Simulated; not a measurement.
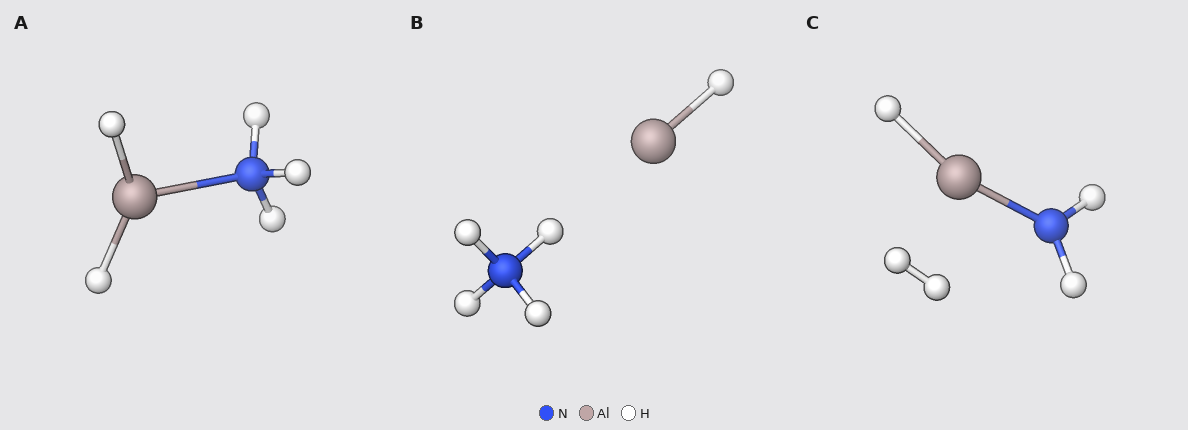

3 stationary structures of one formula. State: charge +1, singlet. Geometries: PBE0-D4/def2-TZVP. Electronic energies: PBE-D4/def2-TZVPP, without zero-point energy. No frequency run is at hand to confirm each as a minimum. Each is one conformer, not always the lowest.

### Which structure is the most stable?

A is lowest (Cs); C lies 120.6 kJ/mol above it (Cs), B lies 137.4 kJ/mol above it.

Timing: 3 timed runs behind this (PBE-D4/def2-TZVPP; inputs of 7 atoms) needed 0.95 to 1.1 s of wall time each, on 2 threads of Arm Neoverse V2. The hosts were shared, so the times are rough. The program was a development build.
